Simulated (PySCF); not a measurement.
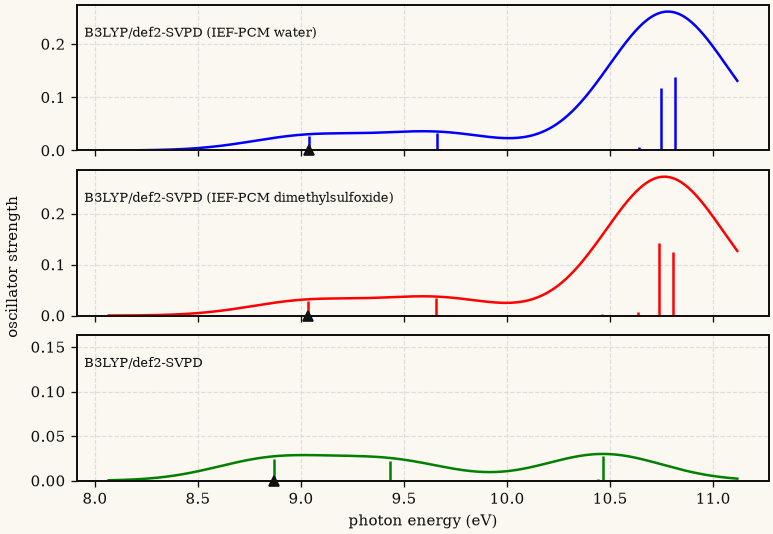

Vertical TDDFT spectra of BHOF₂ (hydroxydifluoroborane), SMILES OB(F)F at one geometry and several levels (PySCF, at a PBE0-D3(BJ)/def2-SVP geometry (no frequency check)); sticks with Gaussians of 1/e half-width 0.40 eV, the triangle marks S1, which has the same leading orbital pair at all these levels. Only the lowest states were computed, so the high end is incomplete.

### Order the levels by their S1 energy.

From lowest to highest: B3LYP/def2-SVPD 8.87 eV, B3LYP/def2-SVPD (IEF-PCM dimethylsulfoxide) 9.03 eV, B3LYP/def2-SVPD (IEF-PCM water) 9.04 eV; a spread of 0.17 eV.

Limits of at least one run: core orbitals are frozen in the response; states above the negative HOMO energy depend on the basis.

Time and hardware: 3 timed runs behind this (TDDFT B3LYP/def2-SVPD; inputs of 5 atoms) took 2.8 to 3.3 s of wall time each, on one thread of Arm Neoverse V2. The hosts were shared with other jobs, which can slow a run.
